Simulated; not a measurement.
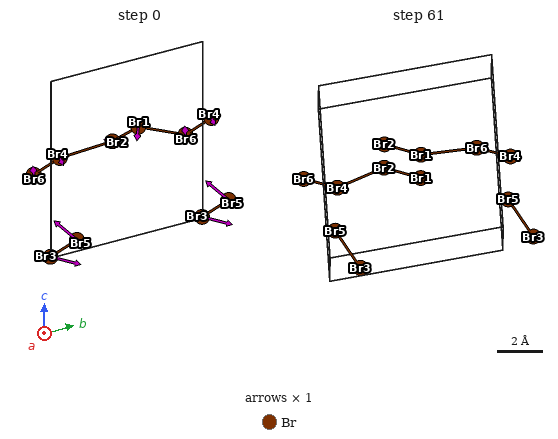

The structure of solid Br (built on the random type) before (left) and after (right) a relaxation, at one scale. The purple arrows give the displacements (the part carried along by the change of the cell is left out), at their true length.

A ball-and-stick model of the cell of the calculation, seen along the a axis.

Case: random cell without symmetry.

Theory: DFT PBE, scalar-relativistic, plane waves, PAW. (plane-wave cutoff 420 eV; k-point mesh 6 × 4 × 4; occupations gaussian; smearing width 0.02 eV; no spin polarisation; cell and atoms relaxed; force threshold 0.01 eV/Å; at most 80 steps)

Describe what moved and what it gained.

Over 48 accepted moves (61 points after the start) the energy falls by 0.130 eV per cell of the calculation. The largest force component goes from 0.019 to 0.0064 eV/Å. The pressure goes from −0.02 to 0.00 GPa. The line search rejected the trial steps at points 11, 17, 20, 27, 35, 39, 45, 47 and more of the run. At 2 points the geometry stayed and the basis and grid were re-selected for the new cell (energy shift of 6.1 meV per cell of the calculation at most each time). The largest move relative to the cell is that of Br3, 1.43 Å roughly along [1 3 −1]. The volume changes by +8.4 %, with a 6.782 → 6.387 Å (−5.8 %), b 6.974 → 7.821 Å (+12.1 %), c 8.447 → 7.860 Å (−7.0 %), α 75.9° → 84.0°, β 68.3° → 86.8°, γ 88.9° → 92.9°. Near-neighbour distances that change, for instance: Br2–Br3 4.586 → 3.148 Å, Br5–Br6 4.238 → 3.208 Å, Br3–Br5 2.307 → 2.352 Å, Br1–Br6 2.714 → 2.682 Å. The space group stays P1 (No. 1).

Timing: the PBE cell relaxation behind this (6 atoms in its input) took 23 min on 4 threads (processor not recorded). The program was a development build.
